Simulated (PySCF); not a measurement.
# H₄S₆Si₄: what the fields show

```yaml
atoms:
  - { symbol: Si, position_ang: [1.9817, -0.4025, 0.3036] }
  - { symbol: H, position_ang: [3.4187, -0.6915, 0.5214] }
  - { symbol: S, position_ang: [0.9274, -1.5105, 1.8087] }
  - { symbol: Si, position_ang: [-1.1174, -1.0169, 1.3847] }
  - { symbol: H, position_ang: [-1.9258, -1.7526, 2.3848] }
  - { symbol: S, position_ang: [-1.5481, 1.0620, 1.6972] }
  - { symbol: Si, position_ang: [-0.3316, 2.0053, 0.2021] }
  - { symbol: H, position_ang: [-0.5683, 3.4608, 0.3454] }
  - { symbol: S, position_ang: [1.7685, 1.7200, 0.5321] }
  - { symbol: S, position_ang: [-0.9350, 1.5079, -1.7958] }
  - { symbol: Si, position_ang: [-0.5388, -0.5988, -1.8785] }
  - { symbol: H, position_ang: [-0.9271, -1.0310, -3.2414] }
  - { symbol: S, position_ang: [1.5458, -1.0686, -1.6889] }
  - { symbol: S, position_ang: [-1.7695, -1.7275, -0.5320] }
```

Geometry: PBE0-D3(BJ)/def2-SVP.

Theory: PBE0/pcSseg-1, SCF density, gas phase, non-relativistic (PySCF).

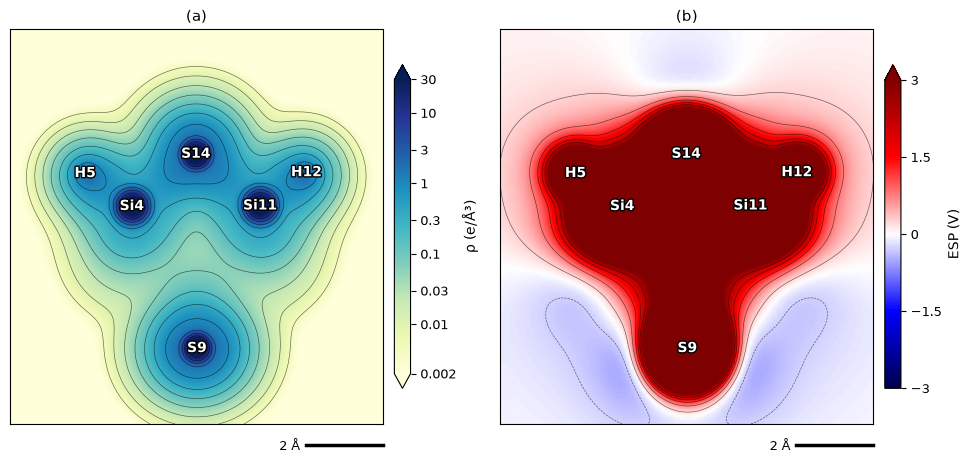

Figure 1. (a) electron density; (b) electrostatic potential on the plane of atoms H12, Si11 and S14.

### What do the fields say about this system?

The plane passes through Si, H and S nuclei. Si–S (2.15 Å): ρ at the midpoint is about 0.82 e/Å³. Si–H (1.48 Å): the density is about 0.82 e/Å³ at the midpoint. In this plane, outside the dense part of the molecule, the potential is most negative (−0.5 V) near S9 and S14.

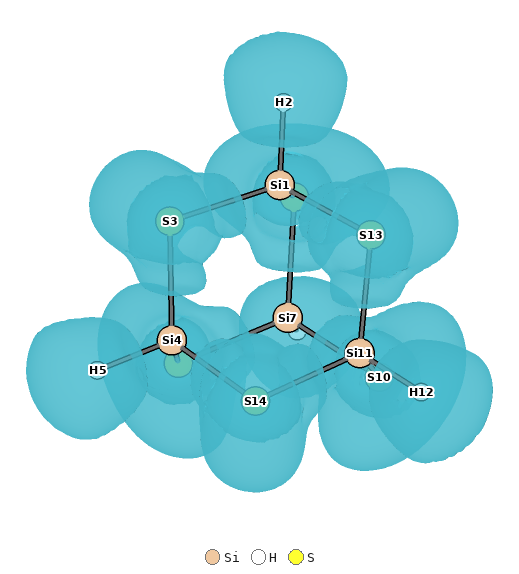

Figure 2. Isosurface of the ELF at 0.75 (cyan), seen at an oblique angle. Only the valence region is drawn (cores and ρ < 0.01 e/Å³ removed).

### What do the ELF domains correspond to?

At this value the surface marks out four regions around hydrogen nuclei and six regions on S in which the atom's valence shell and bonds are merged.


Si–S (2.14 Å): the ELF peaks at about 0.90 between the atoms; a covalent bond. Si–H (1.48 Å): the ELF climbs to about 1 towards the hydrogen, as it does in any bond to H.

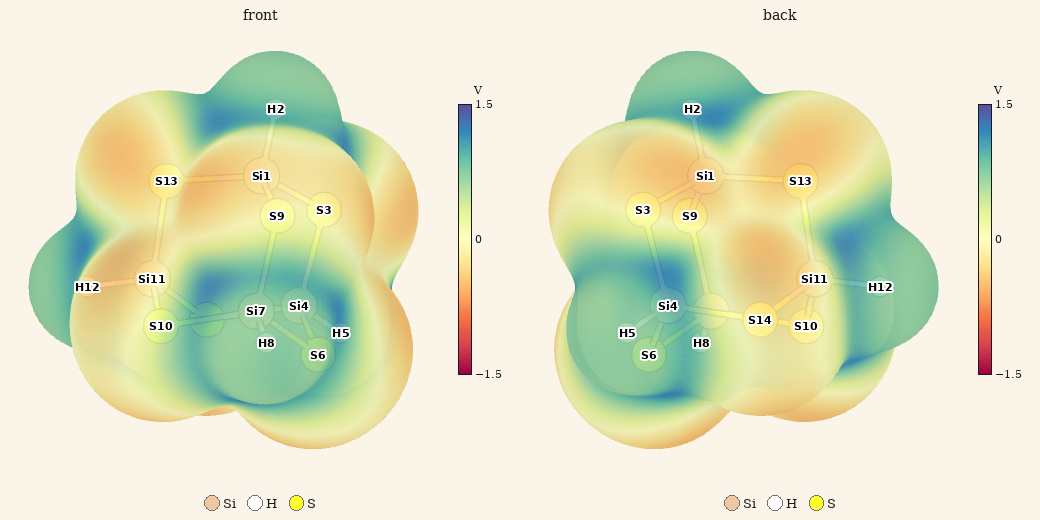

Figure 3. The molecular electrostatic potential painted on the density surface at 0.002 e/bohr³, seen from the front and from behind; the colour scale runs from red (negative) to blue (positive).

### Describe the electrostatic potential map.

The most negative region (about −0.5 V) lies over the S atoms, the most positive (about +1.2 V) over Si1, Si4, Si7 and Si11.

### What dipole moment does the calculation give?

Its dipole moment is zero.

The PBE0/pcSseg-1 NMR shielding run behind this (14 atoms in its input) took 57 s on 2 threads of Intel Xeon Platinum 8581C, with a peak memory of 2.4 GiB. The host was shared, so the time is rough.
